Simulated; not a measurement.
# 1T-BiSeBr bilayer (AA) in a perpendicular field

Wanted: the out-of-plane response of the 1T-BiSeBr bilayer (AA). A positive field points along +c.

Method: plane-wave DFT, PBE-D3(BJ), built-in PAW, in the first sound run; inputs show where later runs differ.

### 1. The structure

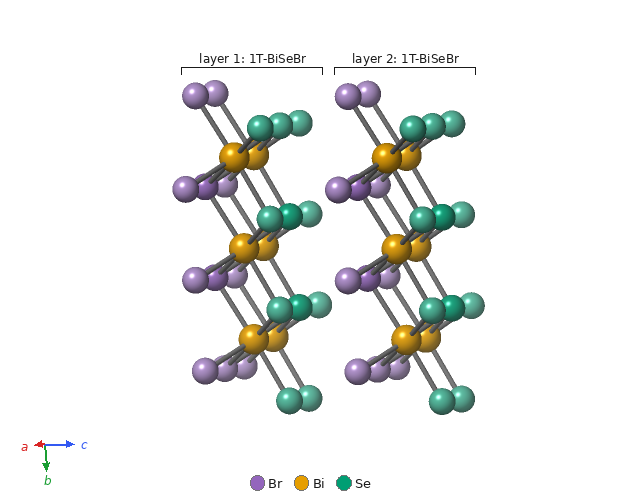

The cell as given, from the side, with the c axis across the page (bromine purple, bismuth orange, selenium teal). 1×2×1 cells are drawn. Some periodic images of atoms are drawn too.

The cell holds 6 atoms: 2 Br, 2 Bi and 2 Se. Cell: a = 4.220 Å, b = 4.220 Å, c = 49.360 Å, α = 90.0°, β = 90.0°, γ = 120.0°. Regions: layer 1: 1T-BiSeBr, 3 atoms (1 Br, 1 Bi and 1 Se); layer 2: 1T-BiSeBr, 3 atoms (1 Br, 1 Bi and 1 Se). Vacuum lies along c.

### 2. Relaxing the slab

The starting cell is a guess, so the in-plane lattice and the atoms are relaxed first, with the slab cut off from its images along the normal.

File input.yaml:

```yaml
crystal:
  lattice:
    - [4.22, 0.0, 0.0]
    - [-2.11, 3.654627204, 0.0]
    - [0.0, 0.0, 49.3602558457]
  atoms:
    - { symbol: Br, position: [0.6666666667, 0.3333333333, 0.407210207] }
    - { symbol: Bi, position: [0.0, 0.0, 0.4389425585] }
    - { symbol: Se, position: [0.3333333333, 0.6666666667, 0.4680917375] }
    - { symbol: Br, position: [0.6666666667, 0.3333333333, 0.5319082625] }
    - { symbol: Bi, position: [0.0, 0.0, 0.563640614] }
    - { symbol: Se, position: [0.3333333333, 0.6666666667, 0.592789793] }
  periodic: [true, true, false]
kpoints:
  mp_grid: { grid: [12, 12, 1] }
hamiltonian:
  xc: pbe
  dispersion: d3bj
scf:
  occupations: { method: fermi_dirac, width: 0.05 }
  convergence: { dr2_threshold: 1.0e-09 }
relax:
  f_tol: 0.004
  max_steps: 90
  cell: {}
output:
  write_potential: true
  write_density: true
  volumetric_format: npy
```

Launch:

```
dft run input.yaml --threads 4 --pin off --max-ram 12288MiB --backend cpu --events-out ev --progress --plain --runs-dir out
```

Numbers of over 12 decimals in the logs are rounded to 6 here.

The log of the run:

```text
Warning: relax.cell: scf.convergence.dr2_threshold = 1e-9 eV is looser than the 1.63436345467e-10 eV advised for a relaxation that steers and ends on the stress (1e-10 eV for each atom of the cell: 6, times the square of relax.cell.stress_2d_tol = 0.05 N/m over 19.2 Å (the atoms' height at the walk's start and 5 Å past either face), 2.610e-2 GPa, over a crystal's default 0.05). What an SCF threshold leaves in a stress goes as its square root, and in the free energy as the threshold itself, and one threshold admits the most on a small cell: [figures from the program's tests cut] Set scf.convergence.dr2_threshold to 1.63436345467e-10 eV or tighter. [rest of the remark cut]
Engine: dft, x86_64-unknown-linux-gnu
Pseudopotentials: kind: paw
Pseudopotential: Br, paw, valence charge 7, recommended cutoff 420 eV (normal), Br.paw
Pseudopotential: Bi, paw, valence charge 15, recommended cutoff 420 eV (normal), Bi.paw
Pseudopotential: Se, paw, valence charge 16, recommended cutoff 420 eV (normal), Se.paw
Functional definition: PBE
  parameter kappa = 0.804
  parameter beta = 0.066725
  exchange = pbe_x(kappa = kappa, mu = beta*pi^2/3)
  correlation = pbe_c(beta = beta)
Crystal: 6 atoms, lattice volume = 761.260 Å³
Basis set: ecut = 420 eV, 14775 PW (Γ), exchange–correlation on 60×60×720 points (8 copies of the dense FFT grid, shifted against one another)
Bands: 46, of which v1, the nominal top of the filled ones, is band 38 counted from 1 (37 counted from 0)
Symmetry: 6 space group operations
Space group: P3m1 (ITA 156), of the structure as read, at distance tolerance 9.1e-5 Å
k-points: 19 of 144 (time reversal used)
Non-local potential: Br, projectors of the file, l = 0: 2, l = 1: 2, l = 2: 2
Non-local potential: Bi, projectors of the file, l = 0: 2, l = 1: 2, l = 2: 2, l = 3: 2
Non-local potential: Se, projectors of the file, l = 0: 2, l = 1: 2, l = 2: 3, l = 3: 1
PAW form: soft (Blöchl's): semilocal exchange-correlation on the pseudo side does not see the compensation charge
PAW one-centre angular grid: Br, 110 points (default); XC on 64 Gauss nodes
PAW one-centre angular grid: Bi, 590 points (default); XC on 64 Gauss nodes
PAW one-centre angular grid: Se, 590 points (default); XC on 64 Gauss nodes
Initial density: superposition of atomic densities (neutral atoms: chi_scale 0, normalization atom), corrected by the library's trained network
Initial wavefunctions: pseudopotential atomic-orbital guess
Functional: x = pbe(κ = 0.804, μ = 0.219515), c = pbe(β = 0.066725)
SCF iter   1: F=—  HF=-41302.123593 eV  |F-HF|=—  |Δ(HF+E_count)|=         —  Δρ=6.43e-4  dr2=1.51e-2  ethr=1.77e-3  ⟨swp⟩=19.7  Hψ=5920  notcnv=0  defer=1
preconditioner: auto → Resta (q_TF=auto, 1.858 Å⁻¹)  ε∞=1.7  [insulator: Δε(μ)=1.074 eV  Ē_g=9.696 eV  σ=0.050 eV  W_gap=1.00  n_scr=94 (ndim 8)  ℏωp=8.1 eV  f_vac=0.744  D(μ)=0.00/eV (n_scr^D=0)  ε∞_Penn≈1.7  vacuum switching on, ρ_ref=6.8e-3 e/Å³]
SCF iter   2: F=—  HF=-41302.126531 eV  |F-HF|=—  |Δ(HF+E_count)|=   2.94e-3  Δρ=7.15e-4  dr2=2.64e-2  ethr=1.99e-5  ⟨swp⟩=4.1  Hψ=2239  notcnv=0  defer=39
SCF iter   3: F=—  HF=-41302.124662 eV  |F-HF|=—  |Δ(HF+E_count)|=   1.87e-3  Δρ=3.11e-4  dr2=6.13e-3  ethr=1.99e-5  ⟨swp⟩=2.6  Hψ=1146  notcnv=0  defer=39
SCF iter   4: F=—  HF=-41302.124512 eV  |F-HF|=—  |Δ(HF+E_count)|=   1.50e-4  Δρ=1.37e-4  dr2=6.28e-4  ethr=8.06e-6  ⟨swp⟩=1.9  Hψ=964  notcnv=0  defer=39
SCF iter   5: F=—  HF=-41302.124631 eV  |F-HF|=—  |Δ(HF+E_count)|=   1.19e-4  Δρ=7.02e-5  dr2=2.88e-4  ethr=8.27e-7  ⟨swp⟩=2.9  Hψ=1179  notcnv=0  defer=39
SCF iter   6: F=—  HF=-41302.124624 eV  |F-HF|=—  |Δ(HF+E_count)|=   7.06e-6  Δρ=3.60e-5  dr2=3.98e-5  ethr=3.78e-7  ⟨swp⟩=2.7  Hψ=1074  notcnv=0  defer=39
SCF iter   7: F=—  HF=-41302.124621 eV  |F-HF|=—  |Δ(HF+E_count)|=   2.75e-6  Δρ=1.47e-5  dr2=4.22e-6  ethr=5.24e-8  ⟨swp⟩=2.2  Hψ=1121  notcnv=0  defer=39
SCF iter   8: F=—  HF=-41302.124332 eV  |F-HF|=—  |Δ(HF+E_count)|=   2.89e-4  Δρ=3.80e-6  dr2=1.02e-7  ethr=5.55e-9  ⟨swp⟩=2.6  Hψ=1294  notcnv=0  defer=39
SCF iter   9: F=—  HF=-41302.124332 eV  |F-HF|=—  |Δ(HF+E_count)|=   1.77e-7  Δρ=9.49e-7  dr2=7.10e-9  ethr=1.34e-10  ⟨swp⟩=3.1  Hψ=1894  notcnv=0  defer=39
SCF iter  10: F=—  HF=-41302.124332 eV  |F-HF|=—  |Δ(HF+E_count)|=   1.53e-8  Δρ=3.37e-7  dr2=1.89e-9  ethr=9.34e-12  ⟨swp⟩=3.0  Hψ=1865  notcnv=0  defer=39
SCF iter  11: F=-41302.124332 eV  HF=-41302.124332 eV  |F-HF|=3.49e-10  |Δ(HF+E_count)|=   1.86e-9  Δρ=9.77e-8  dr2=1.81e-10  ethr=1.32e-12  ⟨swp⟩=11.7  Hψ=6572  notcnv=0
SCF 1 converged in 11 iterations: F = -41302.124332 eV  dr2 = 1.81e-10
  greatest PAW one-centre occupation: 1.000 electrons in one spin orbital (limit 2), on the Se atom at site 2 (counted from 0), in its partial waves of l = 2
relax step   1: F+E_penalty+E_count = -41302.12433217 eV  Δ(F+E_penalty+E_count) = +0.000e0 eV  max|allowed force component| = 1.537e0 eV/Å  Δτ_max = 0.0000 Å  P = +4.008 N/m  Ω = 761.260 Å³  fix = [c, alpha, beta]  reactions: c +0.000 N/m  (11 SCF iters, accepted)
Crystal: 6 atoms, lattice volume = 766.053 Å³
Basis set: ecut = 420 eV, 14871 PW (Γ), exchange–correlation on 60×60×720 points (8 copies of the dense FFT grid, shifted against one another)
Initial density: handed on by an earlier stage of this run
Initial wavefunctions: those handed on with the density
iter 1 solved again at ethr=6.37e-4 eV; its pass at ethr=3.10e-3 eV (dr2=4.84e-1 eV) is discarded
SCF iter   1: F=—  HF=-41302.681587 eV  |F-HF|=—  |Δ(HF+E_count)|=         —  Δρ=2.74e-3  dr2=5.52e-1  ethr=6.37e-4  ⟨swp⟩=2.0  Hψ=5084  notcnv=0
eigensolver tolerance schedule calibrated: the retry pair's looser diagonalisation under-reported the residual by θ = 0.12 (0.18/decade); ethr = c·dr2/N_el runs at the constant in force after the calibration composes with the one it found (an armed cap, an earlier calibration), c = 3.1e-2
preconditioner: auto → Resta (q_TF=auto, 1.856 Å⁻¹)  ε∞=1.7  [insulator: Δε(μ)=1.022 eV  Ē_g=9.348 eV  σ=0.050 eV  W_gap=1.00  n_scr=94 (ndim 8)  ℏωp=8.0 eV  f_vac=0.738  D(μ)=0.00/eV (n_scr^D=0)  ε∞_Penn≈1.7  vacuum switching on, ρ_ref=6.3e-3 e/Å³]
SCF iter   2: F=—  HF=-41302.816182 eV  |F-HF|=—  |Δ(HF+E_count)|=   1.35e-1  Δρ=5.18e-3  dr2=2.22e0  ethr=2.26e-4  ⟨swp⟩=5.7  Hψ=2908  notcnv=0  defer=34  recentre
SCF iter   3: F=—  HF=-41302.620080 eV  |F-HF|=—  |Δ(HF+E_count)|=   1.96e-1  Δρ=1.34e-3  dr2=6.11e-2  ethr=2.26e-4  ⟨swp⟩=4.3  Hψ=1874  notcnv=0  defer=38
SCF iter   4: F=—  HF=-41302.612485 eV  |F-HF|=—  |Δ(HF+E_count)|=   7.59e-3  Δρ=4.31e-4  dr2=2.23e-3  ethr=2.50e-5  ⟨swp⟩=2.7  Hψ=1642  notcnv=0  defer=38
[...]
SCF iter  10: F=—  HF=-41302.663536 eV  |F-HF|=—  |Δ(HF+E_count)|=   1.30e-8  Δρ=7.81e-7  dr2=8.30e-9  ethr=4.55e-10  ⟨swp⟩=2.4  Hψ=1280  notcnv=0  defer=19
SCF iter  11: F=-41302.663536 eV  HF=-41302.663536 eV  |F-HF|=5.82e-11  |Δ(HF+E_count)|=   5.71e-9  Δρ=2.43e-7  dr2=7.21e-10  ethr=1.32e-12  ⟨swp⟩=10.5  Hψ=7741  notcnv=0
SCF 3 converged in 11 iterations: F = -41302.663536 eV  dr2 = 7.21e-10
relax step   3: F+E_penalty+E_count = -41302.66353608 eV  Δ(F+E_penalty+E_count) = -5.146e-2 eV  max|allowed force component| = 1.029e-1 eV/Å  Δτ_max = 0.1273 Å  P = -0.923 N/m  Ω = 742.618 Å³  energy of the carried Pulay correction = +6.051e-4 eV  fix = [c, alpha, beta]  reactions: c -0.000 N/m  (11 SCF iters, accepted)
[...]
relax step   4: F+E_penalty+E_count = -41302.67285643 eV  Δ(F+E_penalty+E_count) = -9.320e-3 eV  max|allowed force component| = 4.300e-2 eV/Å  Δτ_max = 0.0653 Å  P = -0.165 N/m  Ω = 729.050 Å³  energy of the carried Pulay correction = +1.055e-3 eV  fix = [c, alpha, beta]  reactions: c -0.000 N/m  (11 SCF iters, accepted)
[...]
relax step   5: F+E_penalty+E_count = -41302.67335152 eV  Δ(F+E_penalty+E_count) = -4.951e-4 eV  max|allowed force component| = 7.144e-3 eV/Å  Δτ_max = 0.0128 Å  P = -0.011 N/m  Ω = 727.700 Å³  energy of the carried Pulay correction = +1.100e-3 eV  fix = [c, alpha, beta]  reactions: c -0.000 N/m  (9 SCF iters, accepted)
[...]
relax step   6: F+E_penalty+E_count = -41302.67336290 eV  Δ(F+E_penalty+E_count) = -1.138e-5 eV  max|allowed force component| = 3.239e-4 eV/Å  Δτ_max = 0.0029 Å  P = +0.001 N/m  Ω = 727.797 Å³  energy of the carried Pulay correction = +1.097e-3 eV  fix = [c, alpha, beta]  reactions: c +0.000 N/m  (8 SCF iters, accepted)
Initial wavefunctions: pseudopotential atomic-orbital guess (no wavefunctions were taken with the density)
iter 1 solved again at ethr=7.97e-7 eV; its pass at ethr=3.10e-3 eV (dr2=6.05e-4 eV) is discarded
SCF iter   1: F=—  HF=-41302.672258 eV  |F-HF|=—  |Δ(HF+E_count)|=         —  Δρ=2.24e-5  dr2=6.60e-7  ethr=7.97e-7  ⟨swp⟩=6.2  Hψ=9042  notcnv=0
eigensolver tolerance schedule: the retry pair's looser diagonalisation over-reported the residual by 916.27 of it (diagonalisation noise at 0.31 of the residual, at the tolerance the schedule requests for it); recorded, not acted on — ethr = c·dr2/N_el stays at c = 1.0e-1
preconditioner: auto → Resta (q_TF=auto, 1.872 Å⁻¹)  ε∞=1.8  [insulator: Δε(μ)=1.296 eV  Ē_g=9.298 eV  σ=0.050 eV  W_gap=1.00  n_scr=94 (ndim 8)  ℏωp=8.3 eV  f_vac=0.730  D(μ)=0.00/eV (n_scr^D=0)  ε∞_Penn≈1.8  vacuum switching on, ρ_ref=6.3e-3 e/Å³]
SCF iter   2: F=—  HF=-41302.672291 eV  |F-HF|=—  |Δ(HF+E_count)|=   3.35e-5  Δρ=1.13e-5  dr2=1.97e-7  ethr=8.69e-10  ⟨swp⟩=5.0  Hψ=2748  notcnv=0
SCF iter   3: F=—  HF=-41302.672292 eV  |F-HF|=—  |Δ(HF+E_count)|=   3.38e-7  Δρ=3.97e-6  dr2=1.07e-6  ethr=2.59e-10  ⟨swp⟩=2.7  Hψ=1498  notcnv=0  recentre
SCF iter   4: F=—  HF=-41302.672292 eV  |F-HF|=—  |Δ(HF+E_count)|=   8.83e-8  Δρ=2.22e-6  dr2=4.05e-8  ethr=2.59e-10  ⟨swp⟩=2.9  Hψ=1242  notcnv=0
SCF iter   5: F=—  HF=-41302.672292 eV  |F-HF|=—  |Δ(HF+E_count)|=   6.45e-9  Δρ=6.87e-7  dr2=1.88e-9  ethr=5.34e-11  ⟨swp⟩=2.1  Hψ=1247  notcnv=0
SCF iter   6: F=—  HF=-41302.672292 eV  |F-HF|=—  |Δ(HF+E_count)|=   1.35e-9  Δρ=2.46e-7  dr2=2.95e-9  ethr=1.32e-12  ⟨swp⟩=17.2  Hψ=7349  notcnv=0
SCF iter   7: F=-41302.672292 eV  HF=-41302.672292 eV  |F-HF|=3.64e-10  |Δ(HF+E_count)|=  1.38e-10  Δρ=9.20e-8  dr2=1.55e-10  ethr=1.32e-12  ⟨swp⟩=8.2  Hψ=5270  notcnv=0
SCF 7 converged in 7 iterations: F = -41302.672292 eV  dr2 = 1.55e-10
relax step   7: F+E_penalty+E_count = -41302.67229164 eV  Δ(F+E_penalty+E_count) = +1.071e-3 eV  max|allowed force component| = 4.829e-4 eV/Å  Δτ_max = 0.0000 Å  P = +0.001 N/m  Ω = 727.797 Å³  fix = [c, alpha, beta]  reactions: c +0.000 N/m  stress off target by 7.34e-4 N/m on what of the cell is left free  SCF on the basis re-selected at this cell (its energy is not comparable with the rows above)  (7 SCF iters)
basis re-selected at this cell: Δ(F+E_penalty+E_count) = +1.071e-3 eV, ΔP = -0.000 N/m vs the last step (what re-selecting the basis moved, of the pressure what is left beyond the Pulay correction that the steps carried, after the strain that the cell walked since its last selection, with what the two solves' SCF thresholds leave and, on support functions, any second-order correction that the steps lacked; it is no m [...]
WARN: The output density's exchange-correlation potential varies sharply where the density is thin. Do not read a vacuum level from v_tot or v_xc, or from such a field of the output density. On a cell that repeats whose density bears no net charge and no dipole along the vacuum's axis use v_es (v_loc + v_h of the components); under efield.dipole_correction with no amplitude use v_es + v_field, which holds any externa [...]
SCF converged after 7 iterations
Free energy (F): -41302.672292 eV
Harris-Foulkes:  -41302.672292 eV  (|F-HF|=3.64e-10)
Internal energy: -41302.672291 eV  (E = F + TS)
E sigma→0 (E₀):  -41302.672292 eV
Entropy (-TS):   -0.000000 eV (-0.000 meV/atom)
Fermi energy:    -5.392949 eV
--- Per-component energies (eV) ---
  E_band       = -2045.316867
  E_kinetic    = 1103.487343
  E_local      = -305713.826839  (includes V_loc(G=0)·N_el)
  E_nonlocal   = 73.445958
  E_hartree    = 151669.916537
  E_xc         = -1040.190717
  E_vxc        = -691.579686  (∫ρ·V_xc dr)
  E_paw        = -29641.015951  (= ΣΔE_a)
  E_vpaw       = -156.677871  (= ΣTr[D̂ρ^β])
  E_aug_tail   = -0.001991  (compensation charges beyond the density's cutoff)
  E_ewald      = 142247.178970
  E_disp       = -1.665602  (pairwise vdW)
  E_smearing   = -0.000000  (= −TS)
  E_closure    = 0.000000  (closes the sum)
  Σ components = -41302.672292   (vs F -41302.672292, Δ=0.00e0)
--- Forces (eV/Å), atoms counted from 1 ---
  atom   1  Br     0.00000000     0.00000000    -0.00031311
  atom   2  Bi    -0.00000000     0.00000000    -0.00002227
  atom   3  Se     0.00000000    -0.00000000    -0.00010727
  atom   4  Br    -0.00000000     0.00000000    -0.00012849
  atom   5  Bi     0.00000000     0.00000000     0.00008903
  atom   6  Se    -0.00000000    -0.00000000     0.00048301
  max |Σ_I F_I| component: 8.92e-7 eV/Å
--- 2D stress c σ (N/m, compression-positive) ---
        0.000734       0.000000       0.000000
       -0.000000       0.000734       0.000000
        0.000000       0.000000       0.000000
  P = ½ c Tr σ = 0.0007 N/m
--- Band table (eV; the first three rows and the last of 19) ---
  k-point 0: bands = [... 34 lower, -6.9679, -6.8548, -6.8548, -6.2665, -4.8110, -4.4585, -3.6118, -3.6118, ... 4 higher]
  k-point 1: bands = [... 34 lower, -7.1097, -6.8734, -6.6581, -6.1338, -4.5573, -4.1741, -3.6288, -3.5064, ... 4 higher]
  k-point 2: bands = [... 34 lower, -7.1952, -6.9286, -6.5746, -6.1509, -4.2403, -3.7835, -3.3987, -3.2592, ... 4 higher]
  k-point 18: bands = [... 34 lower, -7.4743, -7.2478, -7.0667, -6.5131, -3.3276, -2.8755, -2.5991, -2.2728, ... 4 higher]
  the weakly bound empty levels are not read free of the cell's end (no_gap_told)
--- Relaxed structure (6 steps of the walk, 6 accepted, 1 SCFs on fresh bases) ---
  F+E_penalty+E_count = -41302.67229164 eV   max|allowed force component| = 4.829e-4 eV/Å   (the final SCF, on the basis selected at the relaxed cell)
  cell:  # Å, volume = 727.7968 Å³
    - [4.126207, 0.0, 0]
    - [-2.063104, 3.573400, 0]
    - [0, 0, 49.3602558457]
  atoms:
    - { symbol: Br, position: [0.666667, 0.333333, 0.399379] }
    - { symbol: Bi, position: [-9.954239642632518e-19, -2.8440684693235183e-19, 0.438374] }
    - { symbol: Se, position: [0.333333, 0.666667, 0.470148] }
    - { symbol: Br, position: [0.666667, 0.333333, 0.528368] }
    - { symbol: Bi, position: [6.3394682786533214e-18, 1.8112766510437977e-18, 0.567264] }
    - { symbol: Se, position: [0.333333, 0.666667, 0.599050] }
```

The job ended after 1.8 min (4 threads of Intel Xeon Platinum 8488C (Sapphire Rapids), shared host; peak memory 1.5 GiB; 6.8 min of CPU time).

The steps of the relaxation:

| step | energy less that of the first step (eV) | largest force component (eV/Å) | volume (Å³) |
| --- | --- | --- | --- |
| 1 | 0.0000 | 1.5374 | 761.26 |
| 2 | -0.4877 | 0.2117 | 766.05 |
| 3 | -0.5392 | 0.1029 | 742.62 |
| 4 | -0.5485 | 0.0430 | 729.05 |
| 5 | -0.5490 | 0.0071 | 727.70 |
| 6 | -0.5490 | 0.0003 | 727.80 |
| 7* | -0.5480 | 0.0005 | 727.80 |

Relaxation steps marked * repeat the geometry before them on a plane-wave basis chosen anew for their cell, so energy and pressure can jump there.

Forces are held to the 6 operations that the run works with; a distortion that breaks them can't arise in this run.

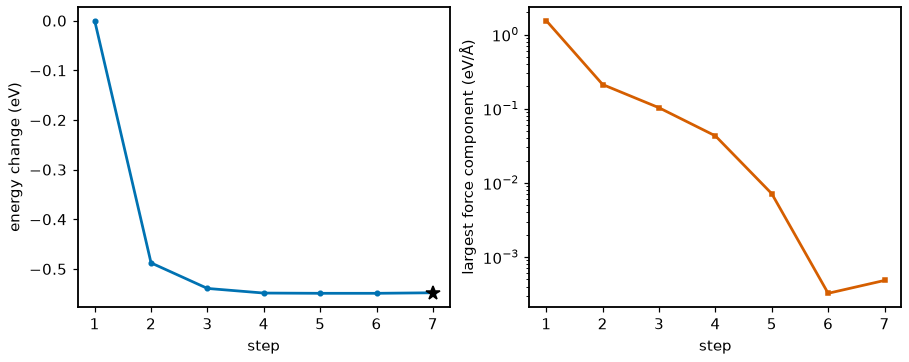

Energy and largest force along the relaxation. Stars mark steps on a basis chosen anew.

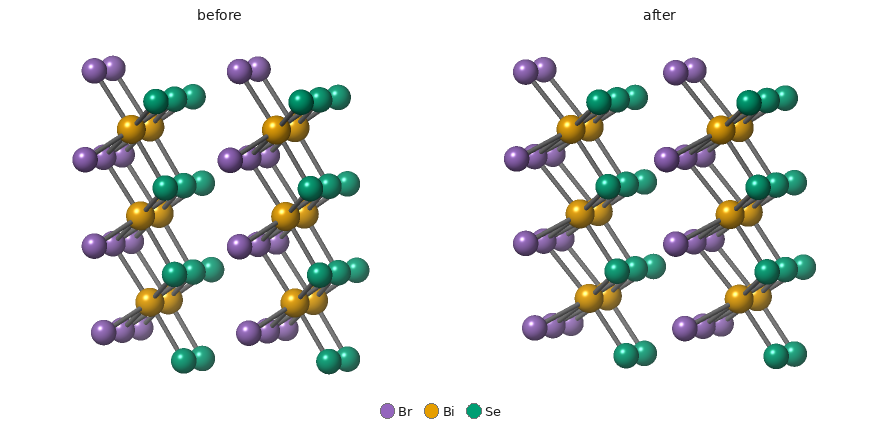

The structure before and after the relaxation, drawn at the same scale.

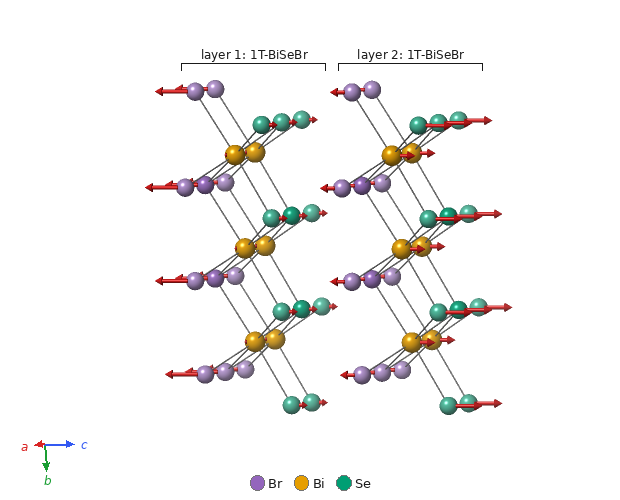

Displacements in the relaxation, exaggerated, measured against the changing cell; the longest in the cell stands for 0.39 Å. 1×2×1 cells are drawn. Some periodic images of atoms are drawn too.

| cell as run | before | after | change |
| --- | --- | --- | --- |
| a (Å) | 4.220 | 4.126 | -2.2 % |
| b (Å) | 4.220 | 4.126 | -2.2 % |

The atoms that moved most (Å, along periodic axes as changes of fractional coordinates times the final cell, across vacuum about the mean position):

| atom | dx | dy | dz | length |
| --- | --- | --- | --- | --- |
| Br1 | 0.000 | 0.000 | -0.387 | 0.387 |
| Se6 | 0.000 | 0.000 | 0.309 | 0.309 |
| Bi5 | 0.000 | 0.000 | 0.179 | 0.179 |
| Br4 | 0.000 | 0.000 | -0.175 | 0.175 |
| Se3 | 0.000 | 0.000 | 0.101 | 0.101 |
| Bi2 | 0.000 | 0.000 | -0.028 | 0.028 |

The relaxed structure:

```xyz
6
Lattice="4.1262 0.0000 0.0000 -2.0631 3.5734 0.0000 0.0000 0.0000 49.3603" Properties=species:S:1:pos:R:3
Br    2.0631    1.1911   19.7135
Bi    0.0000    0.0000   21.6382
Se    0.0000    2.3823   23.2066
Br    2.0631    1.1911   26.0804
Bi    0.0000    0.0000   28.0003
Se    0.0000    2.3823   29.5693
```

The lattice constant a goes from 4.220 to 4.126 Å.

(Part 1 of 4 ends here.)

[Logs are printed without paths, hosts, clocks, repeated set-up lines and the standing remarks that a program may print on its own settings, such as how far it seeks lower states.]

[Hosts, paths, dates, database ids (printed as entryN), source tags and the programs' standing remarks are cut or masked in the printed files.]

[Maps of the electrostatic potential energy from the program leave out the sawtooth potential of an applied field or a dipole correction, so their vacuum need not be flat; planar profiles and work functions include it.]
